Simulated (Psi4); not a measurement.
Single-point calculation of C2H5B

C2H5B (BH2(vinyl)), SMILES [H]B([H])C=C, computed with HF/aug-cc-pVDZ, RHF (Psi4 1.11).

The geometry comes from this level: GFN2-xTB.

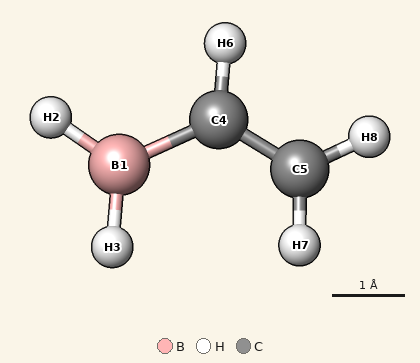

Fig. 1: The structure as given in the input (ball-and-stick view, seen at a tilt; atoms are numbered from 1 in the order of the input). Bond lengths as drawn: B–C 1.54 Å, B–H 1.17 Å, C–C 1.33 Å and C–H 1.08 to 1.09 Å.

### The input (c2h5b.inp)
```
memory 1600 MB

molecule m {
  0 1
  B      0.680050     1.043480    -0.404910
  H      1.352050     1.364190    -1.305900
  H      0.485750     1.790660     0.473180
  C      0.051370    -0.365260    -0.363800
  C     -0.714000    -0.804010     0.637680
  H      0.229140    -1.057580    -1.181160
  H     -0.937570    -0.177460     1.486850
  H     -1.146770    -1.794020     0.658070
  symmetry c1
}

set {
  basis aug-cc-pVDZ
  puream true
  scf_type direct
  ints_tolerance 1e-12
  maxiter 60
}

result, w = energy("hf", return_wfn=True)
```

Run on 1 thread of AMD EPYC 7571, 12 GiB of memory available, shared host.

Command:
```bash
psi4 c2h5b.inp c2h5b.out -n 1
```

### What the program printed
```
Psi4 1.11 release

   => Loading Basis Set <=

    Name: AUG-CC-PVDZ
    Role: ORBITAL
    Keyword: BASIS

         ---------------------------------------------------------
                                   SCF
                              RHF Reference
                        1 Threads,   1525 MiB Core
         ---------------------------------------------------------

  ==> Geometry <==

    Molecular point group: c1
    Full point group: C1

    Geometry (in Angstrom), charge = 0, multiplicity = 1:

       Center              X                  Y                   Z               Mass
    ------------   -----------------  -----------------  -----------------  -----------------
         B            0.692090872494     1.103818837270    -0.378962605119    11.009305360000
         H            1.364090872494     1.424528837270    -1.279952605119     1.007825032230
         H            0.497790872494     1.850998837270     0.499127394881     1.007825032230
         C            0.063410872494    -0.304921162730    -0.337852605119    12.000000000000
         C           -0.701959127506    -0.743671162730     0.663627394881    12.000000000000
         H            0.241180872494    -0.997241162730    -1.155212605119     1.007825032230
         H           -0.925529127506    -0.117121162730     1.512797394881     1.007825032230
         H           -1.134729127506    -1.733681162730     0.684017394881     1.007825032230

  Running in c1 symmetry.

  Rotational constants: A =      1.70641  B =      0.33269  C =      0.27841 [cm^-1]
  Rotational constants: A =  51156.98820  B =   9973.77326  C =   8346.55153 [MHz]
  Nuclear repulsion =   58.129024850213071

  Charge       = 0
  Multiplicity = 1
  Electrons    = 22
  Nalpha       = 11
  Nbeta        = 11

  ==> Algorithm <==

  SCF Algorithm Type is DIRECT.
  DIIS enabled.
  MOM disabled.
  Fractional occupation disabled.
  Guess Type is SAD.
  Energy threshold   = 1.00e-06
  Density threshold  = 1.00e-06
  Integral threshold = 1.00e-12

  ==> Primary Basis <==

  Basis Set: AUG-CC-PVDZ
    Blend: AUG-CC-PVDZ
    Number of shells: 52
    Number of basis functions: 114
    Number of Cartesian functions: 120
    Spherical Harmonics?: true
    Max angular momentum: 2

   => Loading Basis Set <=

    Name: (AUG-CC-PVDZ AUX)
    Role: JKFIT
    Keyword: DF_BASIS_SCF

  Starting with a DF guess...

  ==> Integral Setup <==

  DFHelper Memory: AOs need 0.044 GiB; user supplied 1.118 GiB.
  SCF_SUBTYPE=INCORE selected. In-core MEM_DF algorithm will be used.
  Using in-core AOs.

  ==> MemDFJK: Density-Fitted J/K Matrices <==

    J tasked:                   Yes
    K tasked:                   Yes
    wK tasked:                   No
    Memory [MiB]:              1144
    Algorithm:                 Core
    Schwarz Cutoff:           1E-12
    Mask sparsity (%):       0.0000
    Fitting Condition:        1E-10

   => Auxiliary Basis Set <=

  Basis Set: (AUG-CC-PVDZ AUX)
    Blend: AUG-CC-PVDZ-JKFIT
    Number of shells: 144
    Number of basis functions: 418
    Number of Cartesian functions: 478
    Spherical Harmonics?: true
    Max angular momentum: 3

  Minimum eigenvalue in the overlap matrix is 5.0179051664E-05.
  Reciprocal condition number of the overlap matrix is 4.6856503047E-06.
    Using symmetric orthogonalization.

  ==> Pre-Iterations <==

  SCF Guess: Superposition of Atomic Densities via on-the-fly atomic UHF (no occupation information).

   -------------------------
    Irrep   Nso     Nmo
   -------------------------
     A        114     114
   -------------------------
    Total     114     114
   -------------------------

  ==> Iterations <==

                           Total Energy        Delta E     RMS |[F,P]|

   @DF-RHF iter SAD:  -102.27351799067004   -1.02274e+02   0.00000e+00
   @DF-RHF iter   1:  -103.20898379962152   -9.35466e-01   3.26815e-03 ADIIS/DIIS
   @DF-RHF iter   2:  -103.28530797014915   -7.63242e-02   1.39284e-03 ADIIS/DIIS
   @DF-RHF iter   3:  -103.29961046868920   -1.43025e-02   2.62231e-04 ADIIS/DIIS
   @DF-RHF iter   4:  -103.30044498565540   -8.34517e-04   8.01421e-05 DIIS
   @DF-RHF iter   5:  -103.30050214339346   -5.71577e-05   1.59972e-05 DIIS
   @DF-RHF iter   6:  -103.30050814418715   -6.00079e-06   8.28362e-06 DIIS
   @DF-RHF iter   7:  -103.30050932327912   -1.17909e-06   2.90800e-06 DIIS
   @DF-RHF iter   8:  -103.30050953369518   -2.10416e-07   6.45788e-07 DIIS

  DF guess converged.

  ==> DirectJK: Integral-Direct J/K Matrices <==

    J tasked:                  Yes
    K tasked:                  Yes
    wK tasked:                  No
    Integrals threads:           1
    Screening Type:           CSAM
    Screening Cutoff:        1E-12
    Incremental Fock:           No

   @RHF iter   9:  -103.30059966288229   -1.03301e+02   2.87747e-06 DIIS
   @RHF iter  10:  -103.30059971582506   -5.29428e-08   5.23148e-07 DIIS
  Energy and wave function converged.

  ==> Post-Iterations <==

    Orbital Energies [Eh]
    ---------------------

    Doubly Occupied:

       1A    -11.259849     2A    -11.216841     3A     -7.595202
       4A     -1.046120     5A     -0.807575     6A     -0.689365
       7A     -0.628769     8A     -0.564876     9A     -0.480355
      10A     -0.467701    11A     -0.389551

    Virtual:

      12A      0.037523    13A      0.042219    14A      0.044698
      15A      0.051064    16A      0.066272    17A      0.070918
      18A      0.071267    19A      0.101263    20A      0.108982
      21A      0.132596    22A      0.140590    23A      0.154016
      24A      0.154715    25A      0.162608    26A      0.180421
      27A      0.193339    28A      0.216529    29A      0.218502
      30A      0.241873    31A      0.271495    32A      0.273450
      33A      0.295885    34A      0.317679    35A      0.330061
      36A      0.345806    37A      0.354713    38A      0.388951
      39A      0.413985    40A      0.415090    41A      0.430258
      42A      0.435473    43A      0.454858    44A      0.471330
      45A      0.497511    46A      0.502876    47A      0.525438
      48A      0.526203    49A      0.535338    50A      0.560032
      51A      0.570155    52A      0.578652    53A      0.596368
      54A      0.597167    55A      0.605058    56A      0.610806
      57A      0.646717    58A      0.657222    59A      0.677632
      60A      0.689701    61A      0.690276    62A      0.699605
      63A      0.723788    64A      0.761473    65A      0.790562
      66A      0.850707    67A      0.866419    68A      0.907771
      69A      0.957973    70A      0.970845    71A      1.022585
      72A      1.056364    73A      1.121479    74A      1.170386
      75A      1.216854    76A      1.218108    77A      1.246067
      78A      1.260173    79A      1.286205    80A      1.365511
      81A      1.468820    82A      1.500832    83A      1.592920
      84A      1.606460    85A      1.620101    86A      1.621980
      87A      1.733964    88A      1.758580    89A      1.788107
      90A      1.796439    91A      1.907884    92A      1.978608
      93A      1.979180    94A      2.025813    95A      2.085444
      96A      2.097047    97A      2.118925    98A      2.142005
      99A      2.187751   100A      2.189773   101A      2.199435
     102A      2.347856   103A      2.350821   104A      2.434721
     105A      2.462041   106A      2.531827   107A      2.598996
     108A      2.737232   109A      2.812381   110A      2.830413
     111A      2.885075   112A      3.065341   113A      3.320517
     114A      3.513111

    Final Occupation by Irrep:
              A
    DOCC [    11 ]
    NA   [    11 ]
    NB   [    11 ]

  @RHF Final Energy:  -103.30059971582506

   => Energetics <=

    Nuclear Repulsion Energy =             58.1290248502130709
    One-Electron Energy =                -252.5667979546518325
    Two-Electron Energy =                  91.1371733886136894
    Total Energy =                       -103.3005997158250580

Computation Completed

Properties will be evaluated at   0.000000,   0.000000,   0.000000 [a0]

Properties computed using the SCF density matrix

 Multipole Moments:

 ------------------------------------------------------------------------------------
     Multipole            Electronic (a.u.)      Nuclear  (a.u.)        Total (a.u.)
 ------------------------------------------------------------------------------------

 L = 1.  Multiply by 2.5417464519 to convert [e a0] to [Debye]
 Dipole X            :          0.3865657           -0.6198884           -0.2333227
 Dipole Y            :          0.3244894           -0.6519094           -0.3274200
 Dipole Z            :         -0.4467012            0.6058702            0.1591690
 Magnitude           :                                                    0.4324096

 ------------------------------------------------------------------------------------

	total time  =         13 seconds =       0.22 minutes

    Psi4 run time: 0:00:12.99
```

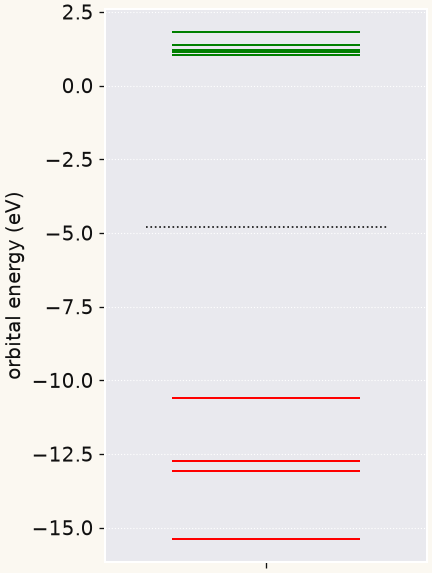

Fig. 2: Orbital energies near the frontier; the dotted line parts filled from empty levels, and levels within 0.02 eV of each other stand side by side. Highest filled −10.60 eV, lowest empty 1.02 eV, 11.62 eV apart.

### Summary

- outcome: converged
- total energy: −103.300600 hartree
- basis functions: 114
- HOMO: −10.60 eV
- LUMO: 1.02 eV
- dipole moment: 1.10 D
- wall time: 16 s
- peak memory: 0.24 GiB
